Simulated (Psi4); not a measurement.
# C2H5F (SMILES CCF): MP3/aug-cc-pVDZ

What is the energy change on altering one bond length of C2H5F at MP3/aug-cc-pVDZ? 

The results are computed with Psi4 1.11.

2 further runs of the same task are left out: 1 that didn't finish, 1 set aside as unsound or not needed.

### 1 The structure to begin with

C2H5F: 8 atoms, total charge 0, spin state singlet. SMILES: `CCF`. The shape is that of a PBE0-D4/def2-TZVP optimisation.

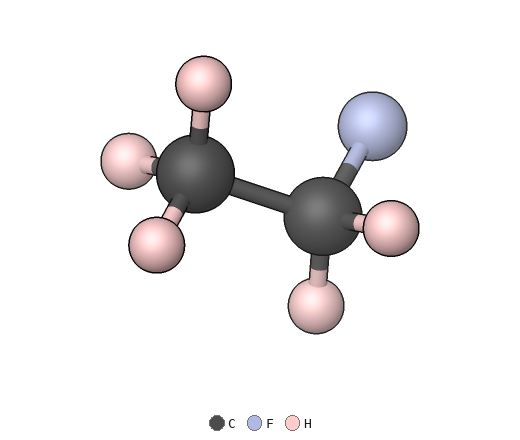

Viewed from a chosen angle; carbon dark grey, fluorine light blue, hydrogen pink.

### 2 A single-point energy at MP3/aug-cc-pVDZ

c2h5f.py reads:

```python
import psi4

psi4.set_memory('1600 MB')
psi4.set_num_threads(1)
psi4.set_output_file('c2h5f.out', False)

molecule = psi4.geometry("""
0 1
C
C 1 1.503643
F 2 1.386054 1 110.09735
H 1 1.092988 2 109.86921 3 -179.99878
H 1 1.091561 4 108.36245 2 121.1445
H 1 1.091487 5 108.63345 4 -117.53214
H 2 1.094319 3 107.38351 1 121.66408
H 2 1.094351 7 108.64763 3 -115.84888
units angstrom
symmetry c1
no_reorient
no_com
""")

psi4.set_options({
    'basis': 'aug-cc-pVDZ',
    'reference': 'rhf',
    'puream': True,
    'e_convergence': 1e-09,
    'd_convergence': 1e-08,
    'scf_type': 'pk',
    'num_frozen_docc': 3,
    'mp_type': 'conv',
})

e = psi4.energy("mp3", molecule=molecule)
print(f'total energy {e:.8f} hartree = {e * 27.211386:.5f} eV')
```

Command:

```bash
python c2h5f.py
```

c2h5f.out:

```text
[...]
  Running in c1 symmetry.
[...]
  Nuclear repulsion =   79.415965941215816
[...]
  Multiplicity = 1
[...]
  Nalpha       = 13
  Nbeta        = 13
[...]
    Number of basis functions: 114
[...]
   @RHF iter   1:  -178.00950587578865   -5.76460e-01   3.48321e-03 DIIS/ADIIS
[...]
   @RHF iter  11:  -178.10367439401861   -3.72324e-12   3.52936e-09 DIIS
[...]
    Orbital Energies [Eh]
    ---------------------
    Doubly Occupied:
       1A    -26.284668     2A    -11.314480     3A    -11.233582
       4A     -1.588551     5A     -1.037823     6A     -0.863861
       7A     -0.702479     8A     -0.693654     9A     -0.653160
      10A     -0.579147    11A     -0.549488    12A     -0.509422
      13A     -0.494002
[...]
  @RHF Final Energy:  -178.10367439401861
   => Energetics <=
    Nuclear Repulsion Energy =             79.4159659412158163
    One-Electron Energy =                -402.0306443887494652
    Two-Electron Energy =                 144.5110040535150517
    Total Energy =                       -178.1036743940186113
[...]
 Multipole Moments:
 ------------------------------------------------------------------------------------
     Multipole            Electronic (a.u.)      Nuclear  (a.u.)        Total (a.u.)
 ------------------------------------------------------------------------------------
 L = 1.  Multiply by 2.5417464519 to convert [e a0] to [Debye]
 Dipole X            :         -0.0000106            0.0000217            0.0000111
 Dipole Y            :         -3.2677579            4.0207549            0.7529970
 Dipole Z            :          3.5539019           -3.9154307           -0.3615287
 Magnitude           :                                                    0.8352888
[...]
	SCS-MP2 Total Energy (a.u.)        :  -178.60460197699757
	SOS-MP2 Total Energy (a.u.)        :  -178.60238210422474
[...]
	SOS-PI-MP2 Total Energy (a.u.)     :  -178.64074423577907
[...]
	MP2 Total Energy (a.u.)            :  -178.60904172254325
[...]
	SCS-MP3 Total Energy (a.u.)        :  -178.61124197679976
[...]
	MP3 Total Energy (a.u.)            :  -178.63560172175207
[...]
```

The script printed:

```text
total energy -178.63560172 hartree = -4860.92231 eV
```

Run time: 20 s. Hardware: 1 thread of Intel Xeon Platinum 8488C (Sapphire Rapids), shared host; peak memory 1.3 GiB.

### 3 The distorted shape, same level

c2h5f.inp reads:

```
memory 1.6 GB

molecule system {
  0 1
  C     -0.656833     0.351117     0.183265
  C      0.153267    -0.814883     0.678365
  F      1.438167    -0.402183     0.994365
  H     -1.669033     0.021617    -0.064735
  H      0.018600     0.998500    -1.160400
  H     -0.725433     1.127217     0.947665
  H      0.238867    -1.597283    -0.081935
  H     -0.281433    -1.251783     1.582665
  units angstrom
  symmetry c1
}

set {
  basis           aug-cc-pVDZ
  puream          true
  e_convergence   1e-09
  d_convergence   1e-08
  scf_type        pk
  num_frozen_docc 3
  mp_type         conv
}

E, wfn = energy("mp3", return_wfn=True)
print_variables()
```

Command:

```bash
psi4 -n 1 c2h5f.inp c2h5f.out
```

c2h5f.out:

```text
[...]
  Running in c1 symmetry.
[...]
  Nuclear repulsion =   77.849467928533969
[...]
  Multiplicity = 1
[...]
  Nalpha       = 13
  Nbeta        = 13
[...]
    Number of basis functions: 114
[...]
   @RHF iter   1:  -177.91187368860011   -7.15366e-01   3.45661e-03 DIIS/ADIIS
[...]
   @RHF iter  11:  -178.02065181404640   -1.02034e-11   6.22064e-09 DIIS
[...]
    Orbital Energies [Eh]
    ---------------------
    Doubly Occupied:
       1A    -26.288732     2A    -11.324860     3A    -11.287843
       4A     -1.592426     5A     -1.036030     6A     -0.854262
       7A     -0.704722     8A     -0.699120     9A     -0.655024
      10A     -0.574667    11A     -0.537455    12A     -0.516790
      13A     -0.428331
[...]
  @RHF Final Energy:  -178.02065181404640
   => Energetics <=
    Nuclear Repulsion Energy =             77.8494679285339686
    One-Electron Energy =                -398.7397161473626284
    Two-Electron Energy =                 142.8695964047822713
    Total Energy =                       -178.0206518140464027
[...]
 Multipole Moments:
 ------------------------------------------------------------------------------------
     Multipole            Electronic (a.u.)      Nuclear  (a.u.)        Total (a.u.)
 ------------------------------------------------------------------------------------
 L = 1.  Multiply by 2.5417464519 to convert [e a0] to [Debye]
 Dipole X            :          4.2226754           -5.0924891           -0.8698137
 Dipole Y            :         -1.1260627            0.8059324           -0.3201303
 Dipole Z            :          2.2010080           -2.1655805            0.0354275
 Magnitude           :                                                    0.9275313
[...]
	SCS-MP2 Total Energy (a.u.)        :  -178.53043739589052
	SOS-MP2 Total Energy (a.u.)        :  -178.52889695444031
[...]
	SOS-PI-MP2 Total Energy (a.u.)     :  -178.56799273447064
[...]
	MP2 Total Energy (a.u.)            :  -178.53351827879092
[...]
	SCS-MP3 Total Energy (a.u.)        :  -178.53741758157190
[...]
	MP3 Total Energy (a.u.)            :  -178.56143902151641
[...]
```

Run time: 23 s. Hardware: 1 thread of Intel Xeon Platinum 8488C (Sapphire Rapids), shared host; peak memory 1.3 GiB.

### 4 Results

At MP3/aug-cc-pVDZ, 3 core orbitals frozen:

| quantity | value |
| --- | --- |
| first shape: total energy | -178.63560 Eh |
| first shape: HOMO energy (Hartree–Fock orbitals) | -13.44 eV |
| first shape: LUMO energy (Hartree–Fock orbitals) | 0.97 eV |
| first shape: HOMO–LUMO gap (Hartree–Fock orbitals) | 14.41 eV |
| first shape: correlation energy (3 core orbitals frozen) | -531.9 mEh |
| distorted shape: total energy | -178.56144 Eh |
| distorted shape: HOMO energy (Hartree–Fock orbitals) | -11.66 eV |
| distorted shape: LUMO energy (Hartree–Fock orbitals) | 0.91 eV |
| distorted shape: HOMO–LUMO gap (Hartree–Fock orbitals) | 12.57 eV |
| distorted shape: correlation energy (3 core orbitals frozen) | -540.8 mEh |
| energy change with the C1–H5 bond stretched from 1.092 to 1.637 Å | 2.018 eV |

In words: With the C1–H5 bond stretched from 1.092 to 1.637 Å the energy rises by 2.02 eV (195 kJ/mol). The first shape isn't relaxed at this level, so the change isn't measured from a minimum.
